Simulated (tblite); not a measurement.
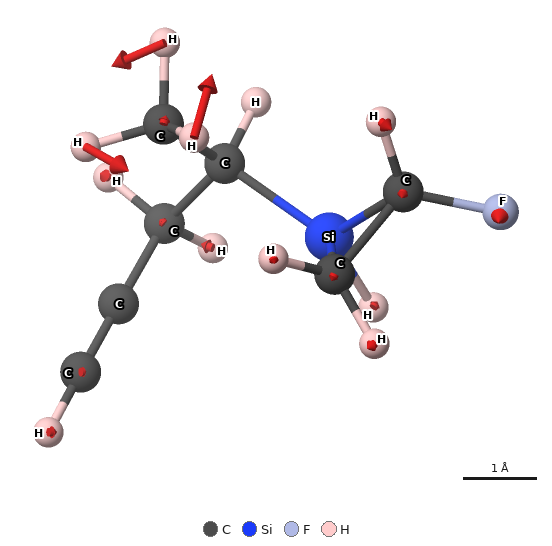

This is a relaxation of C7H11FSi. The starting structure is drawn; red arrows show the displacements, at their true length. The two geometries are superimposed by the best rigid fit.

Style: ball-and-stick. Shown at a tilt.

The calculation used tblite, GFN2-xTB geometry optimisation, gas phase. 

Which element moves most?

Hydrogen: up to 0.99 Å, against 0.29 Å for fluorine.

What happened in the run?

After 89 geometry steps the energy has fallen by 15.0 kcal/mol. The largest move after the best rigid fit is that of an H atom, 0.99 Å. Largest moves by element: H 0.99 Å, F 0.29 Å, C 0.13 Å, Si 0.07 Å. Among the contacts that change: C–Si 1.836 → 1.898 Å, C–Si 1.864 → 1.902 Å, C–H 1.116 → 1.080 Å, C–Si 1.854 → 1.887 Å. Among the angles between lasting bonds that change: F–C–H 118.3° → 107.9°, Si–C–H 117.6° → 125.6°, C–C–H 111.5° → 117.6°. Groups turn about C–C by about 55°.

Run time: the GFN2-xTB geometry optimisation behind this (20 atoms in its input) needed 1.4 s (wall time) on one thread of Arm Neoverse N1, with a peak memory of 0.18 GiB. The host was shared with other jobs.
